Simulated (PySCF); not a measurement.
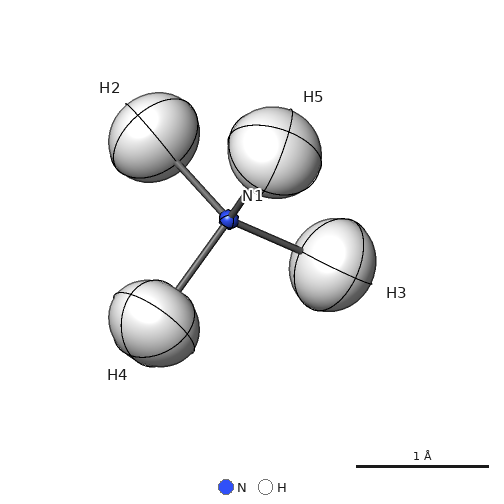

Displacement ellipsoids at the 50 % level, enlarged 3 times, from the internal vibrations of the free molecule (harmonic, no overall translation or rotation; no half-axis is drawn under 0.075 Å). Charge +1, singlet. Vibrations computed with RKS-based PBE0, N def2-TZVP, H def2-TZVP; non-relativistic; density fitting (PySCF 2.14.0). Temperature: 600 K.

List U_eq and the three principal root-mean-square amplitudes for each kind of atom.

```csv
atom,U_eq (Å²),rms amplitudes (Å)
N1,0.00015,"0.012, 0.012, 0.012"
"H2, H3, H4, H5",0.0057,"0.068, 0.080, 0.080"
```

The PySCF run behind this (5 atoms in its input) took 5 s on 2 threads of Arm Neoverse V1. The host was shared with other jobs, which can slow a run.
